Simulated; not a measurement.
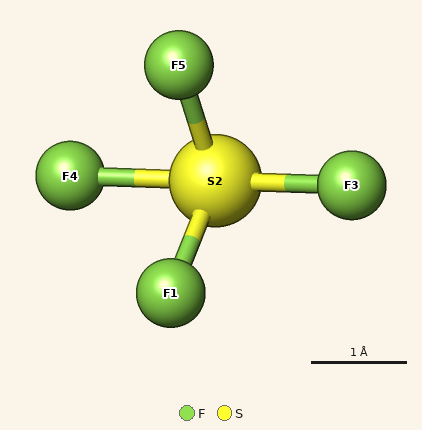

Fig. 1: The starting structure (ball-and-stick view, seen at a tilt; atoms are numbered from 1 in the order of the input).

**Geometry relaxation of SF$_{4}$ (charge −1)**

The run: geometry relaxation of SF$_{4}$, charge −1, multiplicity 2. Method and program: B3LYP/def2-SVP, UKS.

The geometry comes from this level: PBE0-D4/def2-TZVP. Figures and captions count atoms from 1; the log counts them from 0 in places.

## Log
```
The last accepted step is kept in runs//last_step.txt (removed where the run ends without a failure and the disk answers)
Functional definition: B3LYP
  name "B3LYP"
  parameter a0 = 0.2
  parameter ax = 0.72
  parameter ac = 0.81
  exchange = (1 - a0 - ax)*slater_x + ax*b88_x + a0*exact_x
  correlation = (1 - ac)*vwn_rpa_c + ac*lyp_c
740 factors; integrals over basis functions are off by at most 2.0e-4 eV
mean field evaluation 1: about -21684.6084 eV, gradient 2.6e1 eV
mean field evaluation 2: about -21683.8623 eV, gradient 3.1e1 eV
mean field evaluation 4: about -21687.0490 eV, gradient 7.6e-1 eV
mean field evaluation 8: about -21687.1002 eV, gradient 1.6e-2 eV
mean field -21687.10017687 eV, -796.9862314555 hartree, gradient 1.9e-5 eV, S^2 0.751999; 0 other end points of the search recorded, 0 dependent functions left out
the calculation of the forces begins
reference -21687.10028890 eV, -796.9862355725 hartree; 27, 26 occupied and 47, 48 virtual orbitals, 740 factors
relax step   1: F+E_penalty+E_count = -21687.10017687 eV  Δ(F+E_penalty+E_count) = +0.000e0 eV  max|allowed force component| = 1.181e1 eV/Å  Δτ_max = 0.0000 Å  (28 SCF iters, accepted)
these checks for a lower state are left out or cut short: starts, cluster_reference, orbital_swaps, neighbouring_geometries, increment
740 factors; integrals over basis functions are off by at most 2.1e-4 eV
mean field evaluation 16: about -21688.2212 eV, gradient 9.0e0 eV
mean field -21688.64725976 eV, -797.0430857030 hartree, gradient 9.8e-6 eV, S^2 0.752562; 0 other end points of the search recorded, 0 dependent functions left out
the calculation of the forces begins
reference -21688.64736680 eV, -797.0430896367 hartree; 27, 26 occupied and 47, 48 virtual orbitals, 740 factors
relax step   2: F+E_penalty+E_count = -21688.64725976 eV  Δ(F+E_penalty+E_count) = -1.547e0 eV  max|allowed force component| = 5.437e0 eV/Å  Δτ_max = 0.0846 Å  (30 SCF iters, accepted)
these checks for a lower state are left out or cut short: starts, cluster_reference, orbital_swaps, neighbouring_geometries, increment
740 factors; integrals over basis functions are off by at most 2.3e-4 eV
mean field -21689.28334833 eV, -797.0664615269 hartree, gradient 1.3e-5 eV, S^2 0.753778; 0 other end points of the search recorded, 0 dependent functions left out
the calculation of the forces begins
reference -21689.28345412 eV, -797.0664654145 hartree; 27, 26 occupied and 47, 48 virtual orbitals, 740 factors
relax step   3: F+E_penalty+E_count = -21689.28334833 eV  Δ(F+E_penalty+E_count) = -6.361e-1 eV  max|allowed force component| = 1.514e0 eV/Å  Δτ_max = 0.1387 Å  (39 SCF iters, accepted)
these checks for a lower state are left out or cut short: starts, cluster_reference, orbital_swaps, neighbouring_geometries, increment
740 factors; integrals over basis functions are off by at most 2.3e-4 eV
mean field evaluation 32: about -21689.3017 eV, gradient 1.4e-1 eV
mean field -21689.33946798 eV, -797.0685238859 hartree, gradient 1.6e-5 eV, S^2 0.754165; 0 other end points of the search recorded, 0 dependent functions left out
the calculation of the forces begins
reference -21689.33957238 eV, -797.0685277228 hartree; 27, 26 occupied and 47, 48 virtual orbitals, 740 factors
relax step   4: F+E_penalty+E_count = -21689.33946798 eV  Δ(F+E_penalty+E_count) = -5.612e-2 eV  max|allowed force component| = 4.377e-1 eV/Å  Δτ_max = 0.0627 Å  (33 SCF iters, accepted)
these checks for a lower state are left out or cut short: starts, cluster_reference, orbital_swaps, neighbouring_geometries, increment
740 factors; integrals over basis functions are off by at most 2.3e-4 eV
mean field -21689.34796454 eV, -797.0688361289 hartree, gradient 1.2e-5 eV, S^2 0.754098; 0 other end points of the search recorded, 0 dependent functions left out
the calculation of the forces begins
reference -21689.34806973 eV, -797.0688399946 hartree; 27, 26 occupied and 47, 48 virtual orbitals, 740 factors
relax step   5: F+E_penalty+E_count = -21689.34796454 eV  Δ(F+E_penalty+E_count) = -8.497e-3 eV  max|allowed force component| = 2.496e-2 eV/Å  Δτ_max = 0.0165 Å  (34 SCF iters, accepted)
these checks for a lower state are left out or cut short: starts, cluster_reference, orbital_swaps, neighbouring_geometries, increment
740 factors; integrals over basis functions are off by at most 2.3e-4 eV
mean field -21689.34797825 eV, -797.0688366325 hartree, gradient 1.6e-5 eV, S^2 0.754115; 0 other end points of the search recorded, 0 dependent functions left out
the calculation of the forces begins
reference -21689.34808351 eV, -797.0688405009 hartree; 27, 26 occupied and 47, 48 virtual orbitals, 740 factors
relax step   6: F+E_penalty+E_count = -21689.34797825 eV  Δ(F+E_penalty+E_count) = -1.370e-5 eV  max|allowed force component| = 2.033e-2 eV/Å  Δτ_max = 0.0038 Å  (27 SCF iters, accepted)
these checks for a lower state are left out or cut short: starts, cluster_reference, orbital_swaps, neighbouring_geometries, increment
740 factors; integrals over basis functions are off by at most 2.3e-4 eV
mean field -21689.34804107 eV, -797.0688389412 hartree, gradient 8.3e-6 eV, S^2 0.754113; 0 other end points of the search recorded, 0 dependent functions left out
the calculation of the forces begins
reference -21689.34814631 eV, -797.0688428086 hartree; 27, 26 occupied and 47, 48 virtual orbitals, 740 factors
relax step   7: F+E_penalty+E_count = -21689.34804107 eV  Δ(F+E_penalty+E_count) = -6.282e-5 eV  max|allowed force component| = 1.237e-2 eV/Å  Δτ_max = 0.0030 Å  (27 SCF iters, accepted)
these checks for a lower state are left out or cut short: starts, cluster_reference, orbital_swaps, neighbouring_geometries, increment
740 factors; integrals over basis functions are off by at most 2.3e-4 eV
mean field -21689.34804593 eV, -797.0688391196 hartree, gradient 3.0e-5 eV, S^2 0.754116; 0 other end points of the search recorded, 0 dependent functions left out
the calculation of the forces begins
reference -21689.34815115 eV, -797.0688429866 hartree; 27, 26 occupied and 47, 48 virtual orbitals, 740 factors
relax step   8: F+E_penalty+E_count = -21689.34804593 eV  Δ(F+E_penalty+E_count) = -4.855e-6 eV  max|allowed force component| = 4.779e-4 eV/Å  Δτ_max = 0.0004 Å  (22 SCF iters, accepted)
740 factors; integrals over basis functions are off by at most 2.3e-4 eV
mean field evaluation 64: about -21681.4160 eV, gradient 4.7e1 eV
```

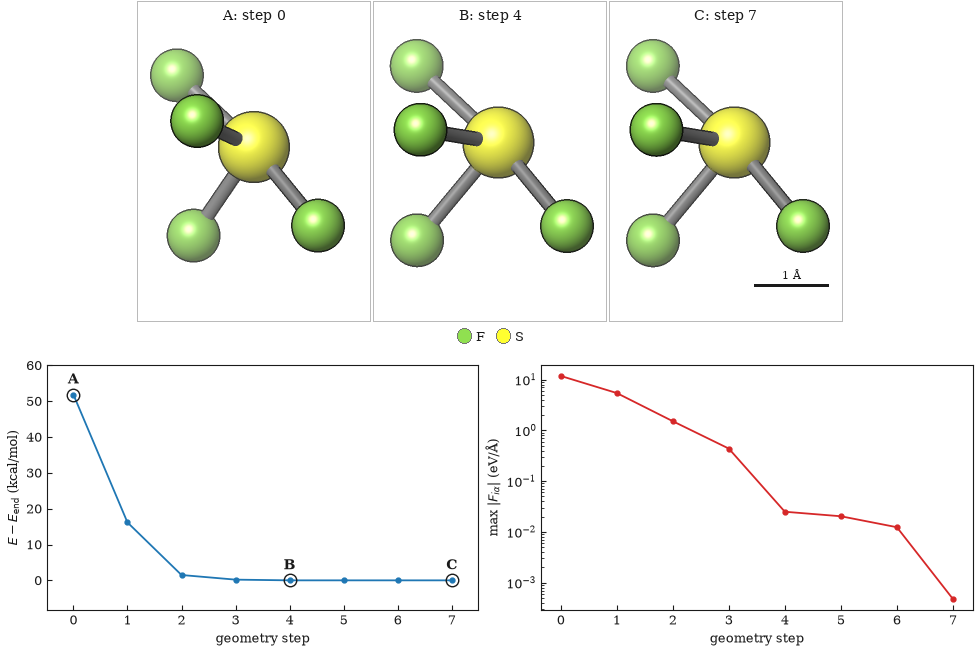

Fig. 2: Frames of the relaxation (ball-and-stick view, seen at a tilt) above the curves, on which the letters mark them (the first geometry is step 0 here and step 1 in the log).

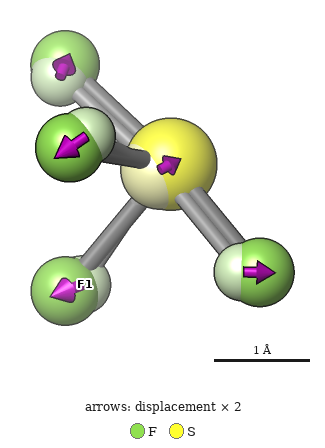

Fig. 3: Start (faint) and end (solid) with the displacements as pink arrows, magnified 2 times (ball-and-stick view, seen at a tilt). The two geometries are laid on each other by the best rigid fit. The energy falls by 51.8 kcal/mol in 7 geometry steps. The largest force component goes from 12 to 0.00048 eV/Å. The largest moves after the best rigid fit, 0.22 Å, are those of F1 and F5. By element the largest moves are F 0.22 Å, S 0.14 Å. Among the contacts that change: F1–S2 1.553 → 1.772 Å, S2–F3 1.649 → 1.755 Å. Among the angles that change: F1–S2–F5 101.3° → 81.7°. (Atoms are counted from 1 in the order of the input.)

```
mean field -21689.34804593 eV, -797.0688391196 hartree, gradient 3.0e-5 eV, S^2 0.754116; 1 other end points of the search recorded, 0 dependent functions left out
the calculation of the forces begins
reference -21689.34815115 eV, -797.0688429866 hartree; 27, 26 occupied and 47, 48 virtual orbitals, 740 factors
Total energy: -21689.34815115 eV, -797.0688429866 hartree
Atom 0 at    -0.575452    -0.030143     1.260665 Å, force    -0.000022    -0.000047    -0.000031 eV/Å
Atom 1 at     0.084917    -0.474230    -0.322483 Å, force    -0.000086     0.000117     0.000036 eV/Å
Atom 2 at     1.653662    -0.590114     0.456414 Å, force    -0.000356     0.000027    -0.000177 eV/Å
Atom 3 at    -1.515674    -0.180554    -0.980488 Å, force     0.000478    -0.000054     0.000222 eV/Å
Atom 4 at     0.352547     1.274941    -0.414209 Å, force    -0.000014    -0.000043    -0.000049 eV/Å
Dipole moment:     0.047854    -0.267174    -0.181677 e Å
```

## Trajectory as extended XYZ (Å, eV, eV/Å), 8 frames, from step=1 to step=8
```
5
Properties=species:S:1:pos:R:3:forces:R:3 step=1 energy=-21687.10018
F    -0.5612   -0.2280    1.1728   -2.3177   3.3508   6.0676
S     0.0640   -0.3574   -0.2430    2.1134 -11.8058  -8.0288
F     1.5367   -0.4620    0.4914    2.9163   0.2313   1.7963
F    -1.4401   -0.0773   -0.8582   -3.1389   1.0134  -0.9492
F     0.4006    1.1246   -0.5631    0.4269   7.2104   1.1141
5
Properties=species:S:1:pos:R:3:forces:R:3 step=2 energy=-21688.64726
F    -0.5547   -0.1442    1.1823   -1.1810   1.7093   3.0923
S     0.0763   -0.4263   -0.2899    0.9731  -5.4369  -3.6976
F     1.5772   -0.4918    0.4907    1.5890  -0.1797   0.7405
F    -1.4717   -0.0978   -0.8916   -1.5981   0.2320  -0.7045
F     0.3727    1.1600   -0.4915    0.2170   3.6753   0.5692
5
Properties=species:S:1:pos:R:3:forces:R:3 step=3 energy=-21689.28335
F    -0.5874   -0.0644    1.2773    0.0029   0.6640   0.1831
S     0.0781   -0.4359   -0.2964    0.2710  -1.5144  -1.0298
F     1.6617   -0.5963    0.4561    0.0137   0.2229   0.1812
F    -1.5218   -0.1849   -0.9873   -0.0960   0.2369   0.1315
F     0.3695    1.2814   -0.4498   -0.1916   0.3906   0.5341
5
Properties=species:S:1:pos:R:3:forces:R:3 step=4 energy=-21689.33947
F    -0.5704   -0.0292    1.2498   -0.0361  -0.1556   0.0351
S     0.0872   -0.4872   -0.3313   -0.0783   0.4377   0.2977
F     1.6582   -0.5796    0.4671   -0.1424  -0.1136  -0.1674
F    -1.5243   -0.1683   -0.9757    0.1908  -0.1566  -0.0163
F     0.3493    1.2642   -0.4101    0.0660  -0.0120  -0.1492
5
Properties=species:S:1:pos:R:3:forces:R:3 step=5 energy=-21689.34797
F    -0.5753   -0.0314    1.2599   -0.0048   0.0137   0.0146
S     0.0848   -0.4737   -0.3221    0.0044  -0.0250  -0.0170
F     1.6549   -0.5894    0.4577   -0.0207  -0.0011  -0.0124
F    -1.5172   -0.1794   -0.9805    0.0221  -0.0067   0.0070
F     0.3528    1.2738   -0.4150   -0.0010   0.0190   0.0077
5
Properties=species:S:1:pos:R:3:forces:R:3 step=6 energy=-21689.34798
F    -0.5748   -0.0275    1.2600   -0.0068  -0.0196   0.0091
S     0.0849   -0.4742   -0.3224   -0.0017   0.0103   0.0070
F     1.6542   -0.5915    0.4556   -0.0015   0.0031   0.0016
F    -1.5157   -0.1819   -0.9816    0.0005   0.0030   0.0026
F     0.3514    1.2751   -0.4117    0.0095   0.0033  -0.0203
5
Properties=species:S:1:pos:R:3:forces:R:3 step=7 energy=-21689.34804
F    -0.5756   -0.0303    1.2608    0.0004   0.0052   0.0008
S     0.0849   -0.4739   -0.3222    0.0021  -0.0124  -0.0085
F     1.6538   -0.5903    0.4564   -0.0012   0.0026   0.0013
F    -1.5158   -0.1807   -0.9806    0.0003   0.0022   0.0019
F     0.3526    1.2750   -0.4144   -0.0016   0.0024   0.0044
5
Properties=species:S:1:pos:R:3:forces:R:3 step=8 energy=-21689.34805
F    -0.5755   -0.0301    1.2607    0.0000   0.0000   0.0000
S     0.0849   -0.4742   -0.3225   -0.0001   0.0001   0.0000
F     1.6537   -0.5901    0.4564   -0.0004   0.0000  -0.0002
F    -1.5157   -0.1806   -0.9805    0.0005  -0.0001   0.0002
F     0.3525    1.2749   -0.4142    0.0000   0.0000   0.0000
```

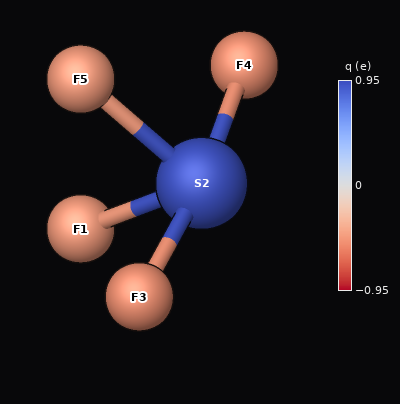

Fig. 4: Mulliken charges, as the colour of each atom (ball-and-stick view, seen at an oblique angle; atoms are numbered from 1 in the order of the input). By element: F −0.50 to −0.45 and S +0.91 e.

This output came from the following input.

## Input
```yaml
crystal:
  periodic: [false, false, false]
  atoms:
    - symbol: F
      position_ang: [-0.561200, -0.228000, 1.172800]
    - symbol: S
      position_ang: [0.064000, -0.357400, -0.243000]
    - symbol: F
      position_ang: [1.536700, -0.462000, 0.491400]
    - symbol: F
      position_ang: [-1.440100, -0.077300, -0.858200]
    - symbol: F
      position_ang: [0.400600, 1.124600, -0.563100]
basis:
  gaussian:
    orbitals: def2-SVP
total_charge: -1
magnetization:
  spin_polarized: true
  initial_magnetization: 1
hamiltonian:
  xc: {name: B3LYP}
relax: {}
```

Command:
```bash
dft run input.yaml --threads 1 --pin off --max-ram 3480MiB --events-out events.jsonl --progress --plain --runs-dir runs
```

## Summary

| quantity | value |
| --- | --- |
| outcome | converged |
| total energy | −797.068843 hartree |
| basis functions | 74 |
| largest force | 0.001 eV/Å |
| ⟨S²⟩ | 0.754 |
| SCF solution under orbital rotations | stable |
| hardware | 1 thread of Arm Neoverse V1, 112 GiB of memory available, shared host |
| wall time | 38 s |
| peak memory | 0.19 GiB |
